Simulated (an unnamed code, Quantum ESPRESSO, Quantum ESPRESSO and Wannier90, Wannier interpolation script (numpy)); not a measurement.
## 1 ML Ni on Ir(111), fcc site, 1 substrate layers: anomalous Hall and Nernst conductivities from Wannier functions

Aim: the intrinsic anomalous Hall and Nernst conductivities of 1 ML Ni on Ir(111), fcc site, 1 substrate layers, and how far they are converged.

Method: PBE, plane waves, spinors with spin–orbit coupling; Wannier interpolation, in Quantum ESPRESSO and Wannier90.

## 1. The structure

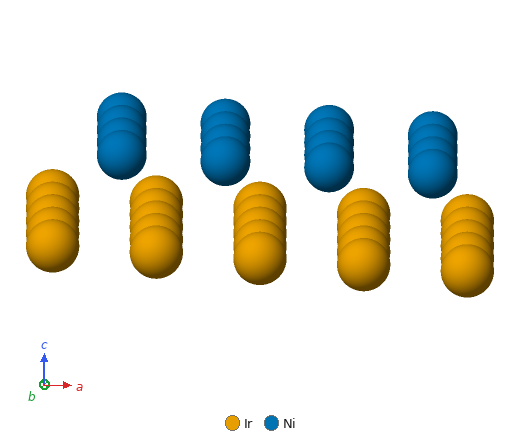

Start, viewed nearly edge on; iridium orange, nickel blue. 4×4×1 cells are drawn. Some periodic images of atoms are drawn too.

The cell holds 2 atoms: 1 Ir and 1 Ni. Its edges and angles: a = 2.709 Å, b = 2.709 Å, c = 16.070 Å, α = 90.0°, β = 90.0°, γ = 120.0°. pseudomorphic film on a typed substrate lattice, hard-sphere layer spacings, unrelaxed, 14 A of vacuum. Vacuum lies along c.

 

## 2. The state with spin–orbit coupling

Without spin–orbit coupling the anomalous Hall conductivity of a collinear magnet vanishes, so the run uses two-component states. It also sets the energy scale for the windows of the Wannier step. With the coupling on, the direction of the moments lowers the symmetry and decides which components may be finite.

Starting order: parallel moments, majority spin along (0.00, 0.00, 1.00).

File scf.in:

```
&control
  calculation = 'scf', prefix = 'w', outdir = './tmp', pseudo_dir = './pseudo'
/
&system
  ibrav = 0, nat = 2, ntyp = 2
  ecutwfc = 83
  occupations = 'smearing', smearing = 'fd', degauss = 0.003675
  nbnd = 55
  noncolin = .true., lspinorb = .true.
  starting_magnetization(2) = 0.083, angle1(2) = 0.0000, angle2(2) = 0.0000
/
&electrons
  conv_thr = 1e-09, mixing_beta = 0.4, mixing_mode = 'plain', electron_maxstep = 100
/
CELL_PARAMETERS angstrom
 2.70906800 0.00000000 0.00000000
 -1.35453400 2.34612100 0.00000000
 0.00000000 0.00000000 16.07008600
ATOMIC_SPECIES
 Ir 1.0 Ir.upf
 Ni 1.0 Ni.upf
ATOMIC_POSITIONS crystal
 Ir 0.00000000 0.00000000 0.43559200
 Ni 0.66666700 0.33333300 0.56440800
K_POINTS automatic
 9 9 1 0 0 0
```

Command:

```bash
$ OMP_NUM_THREADS=1 mpirun -n 2 pw.x -nk 2 -in scf.in > scf.out
```

Log:

```text
[excerpt: banner, timings and solver notes left out]
Program PWSCF v.7.5 starts
     bravais-lattice index     =            0
     lattice parameter (alat)  =       5.1194  a.u.
     unit-cell volume          =     689.2632 (a.u.)^3
     number of atoms/cell      =            2
     number of atomic types    =            2
     number of electrons       =        35.00
     number of Kohn-Sham states=           55
     kinetic-energy cutoff     =      83.0000  Ry
     charge density cutoff     =     332.0000  Ry
     scf convergence threshold =      1.0E-09
     mixing beta               =       0.4000
     number of iterations used =            8  plain     mixing
     Exchange-correlation= PBE
                           (   1   4   3   4   0   0   0)
     Noncollinear calculation with spin-orbit
     celldm(1)=   5.119397  celldm(2)=   0.000000  celldm(3)=   0.000000
     celldm(4)=   0.000000  celldm(5)=   0.000000  celldm(6)=   0.000000
     crystal axes: (cart. coord. in units of alat)
               a(1) = (   1.000000   0.000000   0.000000 )
               a(2) = (  -0.500000   0.866025   0.000000 )
               a(3) = (   0.000000   0.000000   5.931961 )
     reciprocal axes: (cart. coord. in units 2 pi/alat)
               b(1) = (  1.000000  0.577350 -0.000000 )
               b(2) = (  0.000000  1.154701  0.000000 )
               b(3) = (  0.000000 -0.000000  0.168578 )
     PseudoPot. # 1 for Ir read from file:
     ./pseudo/Ir.upf
     Pseudo is Norm-conserving + core correction, Zval = 17.0
     Generated using ONCVPSP code by D. R. Hamann
     PseudoPot. # 2 for Ni read from file:
     ./pseudo/Ni.upf
     Pseudo is Norm-conserving + core correction, Zval = 18.0
     Generated using ONCVPSP code by D. R. Hamann
     atomic species   valence    mass     pseudopotential
     Ir               17.00     1.00000     Ir( 1.00)
     Ni               18.00     1.00000     Ni( 1.00)
      6 Sym. Ops. (no inversion) found
   Cartesian axes
     site n.     atom                  positions (alat units)
         1        Ir     tau(   1) = (   0.0000000   0.0000000   2.5839148  )
         2        Ni     tau(   2) = (   0.5000005   0.2886748   3.3480463  )
     number of k points=    19  Fermi-Dirac smearing, width (Ry)=  0.0037
                       cart. coord. in units 2pi/alat
        k(    1) = (   0.0000000   0.0000000   0.0000000), wk =   0.0123457
        k(    2) = (   0.0000000   0.1283001   0.0000000), wk =   0.0740741
[... cut ...]
    -0.7803  -0.5194  -0.4171  -0.1229   0.2911   0.4780   0.6649   0.9812
     1.0580   1.4736   1.5652   1.9596   3.2125   3.6882   4.5941   4.9577
     8.2524   8.3953  10.3683  10.4076  10.6962  10.8159  10.9910  11.1419
    11.6263  11.6903  12.7495  12.8001  13.1098  13.2074  14.0699
          k =-0.2222 0.5132 0.0000 (  8769 PWs)   bands (ev):
  -101.6777-100.7919 -90.4078 -90.2224 -63.3603 -63.0086 -61.4144 -60.9282
   -60.6680 -60.4264 -57.2231 -57.1966 -43.9879 -43.8201 -43.6079 -43.4636
    -3.1618  -3.0121  -2.8579  -2.5705  -1.7483  -1.3473  -1.0937  -0.9724
    -0.7452  -0.4772  -0.3916  -0.1203   0.3368   0.5945   0.8235   0.8924
     1.3504   1.5291   1.6885   2.1341   4.8406   5.1859   6.9094   7.3535
     7.8820   8.0854   9.5112   9.8507  10.3226  10.5078  11.6592  11.8193
    12.7346  12.8103  13.0809  13.2060  13.7455  13.9351  14.3071
          k =-0.3333 0.5774 0.0000 (  8730 PWs)   bands (ev):
  -101.6773-100.7915 -90.4051 -90.2197 -63.3618 -63.0092 -61.4166 -60.9290
   -60.6681 -60.4289 -57.2305 -57.2037 -44.0043 -43.8106 -43.6515 -43.4810
    -2.6433  -2.5981  -2.4010  -2.0279  -1.6541  -1.6216  -1.3610  -1.1165
    -1.0590  -0.8535  -0.4583  -0.2330   0.4098   0.5238   0.7214   0.8325
     1.4130   1.4438   1.6890   2.1315   6.4469   6.6491   7.3175   7.4286
     8.1025   8.1983   8.9899   9.1602  10.3396  10.4451  11.0030  11.5065
    13.0056  13.1478  14.1778  14.2217  14.2401  14.3007  15.3019
     the Fermi energy is     1.7089 ev
!    total energy              =    -566.12702222 Ry
     estimated scf accuracy    <          7.5E-10 Ry
     smearing contrib. (-TS)   =      -0.00234938 Ry
     internal energy E=F+TS    =    -566.12467284 Ry
     The total energy is F=E-TS. E is the sum of the following terms:
     one-electron contribution =   -2223.16907166 Ry
     hartree contribution      =    1110.37764773 Ry
     xc contribution           =     -86.44097218 Ry
     ewald contribution        =     633.10772327 Ry
     total magnetization       =     0.00    -0.00     1.16 Bohr mag/cell
     absolute magnetization    =     1.29 Bohr mag/cell
     convergence has been achieved in  19 iterations
     XML data file, charge density, pseudopotentials, collected wavefunctions
     Called by init_run:
     Called by electrons:
     Called by c_bands:
     Called by *egterg:
     Called by h_psi:
                                        0.00s GPU  (     985 calls)
     General routines
     Parallel routines
=------------------------------------------------------------------------------=
   JOB DONE.
=------------------------------------------------------------------------------=
=------------------------------------------------------------------------------=
   JOB DONE.
=------------------------------------------------------------------------------=
```

It took 4.9 min on 2 MPI ranks of Arm Neoverse V2, shared host.

Read from the output:

- Fermi energy: 1.709 eV
- magnetization: 0, 0, 1.16 μB
- absolute magnetization: 1.29 μB

Spin moment in the sphere by atom:

| atom | x (μB) | y (μB) | z (μB) | size |
| --- | --- | --- | --- | --- |
| Ir1 | 0.000 | 0.000 | 0.331 | 0.331 |
| Ni2 | 0.000 | 0.000 | 0.841 | 0.841 |

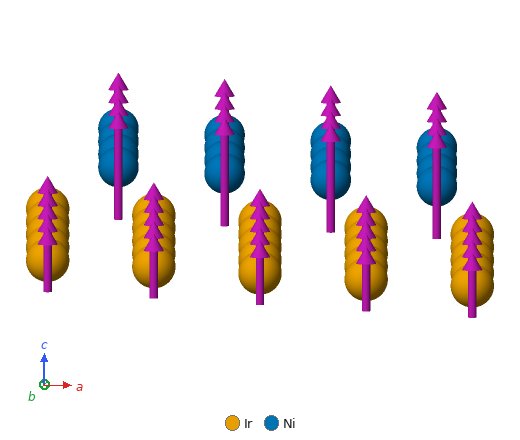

Spin moment in the sphere as arrows, the longest 0.841 μB. Each arrow also spans its atom, so small moments look longer than they are. 4×4×1 cells are drawn. Some periodic images of atoms are drawn too.

The run ends ferromagnetic, in the typed pattern.

## 3. States along a path

A path that lies mostly off the mesh serves as the test of the interpolation.

File bands.in:

```
&control
  calculation = 'bands', prefix = 'w', outdir = './tmp', pseudo_dir = './pseudo', verbosity = 'low'
/
&system
  ibrav = 0, nat = 2, ntyp = 2
  ecutwfc = 83
  occupations = 'smearing', smearing = 'fd', degauss = 0.003675
  nbnd = 55
  noncolin = .true., lspinorb = .true.
  starting_magnetization(2) = 0.083, angle1(2) = 0.0000, angle2(2) = 0.0000
/
&electrons
  conv_thr = 1e-09, mixing_beta = 0.4, mixing_mode = 'plain', electron_maxstep = 100, diago_full_acc = .true.
/
CELL_PARAMETERS angstrom
 2.70906800 0.00000000 0.00000000
 -1.35453400 2.34612100 0.00000000
 0.00000000 0.00000000 16.07008600
ATOMIC_SPECIES
 Ir 1.0 Ir.upf
 Ni 1.0 Ni.upf
ATOMIC_POSITIONS crystal
 Ir 0.00000000 0.00000000 0.43559200
 Ni 0.66666700 0.33333300 0.56440800
K_POINTS crystal_b
4
 0.00000000 0.00000000 0.00000000 10
 0.50000006 -0.00000008 0.00000000 10
 0.33333337 0.33333322 0.00000000 10
 0.00000000 0.00000000 0.00000000 10
```

Command:

```bash
$ OMP_NUM_THREADS=1 mpirun -n 2 pw.x -nk 2 -in bands.in > bands.out
```

Log:

```text
[excerpt: banner, timings and solver notes left out]
[banner, memory and clock lines left out]
     bravais-lattice index     =            0
     lattice parameter (alat)  =       5.1194  a.u.
     unit-cell volume          =     689.2632 (a.u.)^3
     number of atoms/cell      =            2
     number of atomic types    =            2
     number of electrons       =        35.00
     number of Kohn-Sham states=           55
     kinetic-energy cutoff     =      83.0000  Ry
     charge density cutoff     =     332.0000  Ry
     Exchange-correlation= PBE
[...]
-101.6846-100.7991 -90.4562 -90.2710 -63.3304 -62.9952 -61.3710 -60.9084
   -60.6667 -60.3809 -57.0856 -57.0641 -43.5504 -43.4625 -43.3879 -43.2674
    -6.6962  -6.6643  -3.8858  -3.7913  -1.7461  -1.5861  -0.8083  -0.7278
    -0.5845  -0.4950  -0.4690  -0.1612   0.1568   0.3424   0.5064   0.5402
     0.5939   0.6713   1.2140   1.2789   1.7236   2.2023   2.2137   2.4846
     2.5156   2.6531   6.5113   6.5216   6.7948   6.8172   8.5014   8.5159
     9.5357   9.5838  12.4126  12.4403  13.5251  13.5838  17.2099
     XML data file, pseudopotentials, collected wavefunctions
                                        0.00s GPU  (    1440 calls)
                                        0.00s GPU  (    1440 calls)
```

It took 5.5 min on 2 MPI ranks.

## 4. Non-self-consistent run

This interface needs every point of a uniform mesh, without symmetry, and many empty states for the outer window.

File nscf.in:

```
&control
  calculation = 'nscf', prefix = 'w', outdir = './tmp', pseudo_dir = './pseudo', verbosity = 'low'
/
&system
  ibrav = 0, nat = 2, ntyp = 2
  ecutwfc = 83
  occupations = 'smearing', smearing = 'fd', degauss = 0.003675
  nbnd = 176
  noncolin = .true., lspinorb = .true.
  starting_magnetization(2) = 0.083, angle1(2) = 0.0000, angle2(2) = 0.0000
  nosym = .true., noinv = .true.
/
&electrons
  conv_thr = 1e-09, mixing_beta = 0.4, mixing_mode = 'plain', electron_maxstep = 100, diago_full_acc = .true.
/
CELL_PARAMETERS angstrom
 2.70906800 0.00000000 0.00000000
 -1.35453400 2.34612100 0.00000000
 0.00000000 0.00000000 16.07008600
ATOMIC_SPECIES
 Ir 1.0 Ir.upf
 Ni 1.0 Ni.upf
ATOMIC_POSITIONS crystal
 Ir 0.00000000 0.00000000 0.43559200
 Ni 0.66666700 0.33333300 0.56440800
K_POINTS crystal
36
 0.0000000000 0.0000000000 0.0000000000 0.02777778
 0.0000000000 0.1666666667 0.0000000000 0.02777778
 0.0000000000 0.3333333333 0.0000000000 0.02777778
 ... (the rest of the uniform mesh)
```

Command:

```bash
$ OMP_NUM_THREADS=1 mpirun -n 2 pw.x -nk 2 -in nscf.in > nscf.out
```

Log:

```text
[excerpt: banner, timings and solver notes left out]
[banner, memory and clock lines left out]
     bravais-lattice index     =            0
     lattice parameter (alat)  =       5.1194  a.u.
     unit-cell volume          =     689.2632 (a.u.)^3
     number of atoms/cell      =            2
     number of atomic types    =            2
     number of electrons       =        35.00
     number of Kohn-Sham states=          176
     kinetic-energy cutoff     =      83.0000  Ry
     charge density cutoff     =     332.0000  Ry
     Exchange-correlation= PBE
[...]
k(   34) = (   0.8333333   1.0584758   0.0000000), wk =   0.0277778
        k(   35) = (   0.8333333   1.2509260   0.0000000), wk =   0.0277778
        k(   36) = (   0.8333333   1.4433761   0.0000000), wk =   0.0277778
     Dense  grid:    70359 G-vectors     FFT dimensions: (  30,  30, 180)
     Generating pointlists ...
     new r_m :   0.3951 (alat units)  2.0225 (a.u.) for type    1
     new r_m :   0.3951 (alat units)  2.0225 (a.u.) for type    2
     The potential is recalculated from file :
     ./tmp/w.save/charge-density
     Starting wfcs are   40 randomized atomic wfcs +  136 random wfcs
     Band Structure Calculation
     Band Structure Calculation
```

It took 22 min on 2 MPI ranks.

The run was cut off at its time limit.

## 5. Results

| Property | Result |
| --- | --- |
| Hall conductivities | none obtained |

No Hall value is taken from this chain: it ended before the sums over the zone.

[Logs and program files are shortened in this print: banners, set-up blocks, solver, clock and traceback lines can be left out without a mark of their own.]

[Logs are printed without paths, hosts, clocks, repeated set-up lines and the standing remarks that a program may print on its own settings, such as how far it seeks lower states.]

[Hosts, paths, dates, database ids (printed as entryN), source tags and the programs' standing remarks are cut or masked in the printed files.]

[Where a cell is said to come from a database of computed structures, the database is the Materials Project.]

[Lattice constants of own cells that a recipe calls measured were typed without a cited source.]
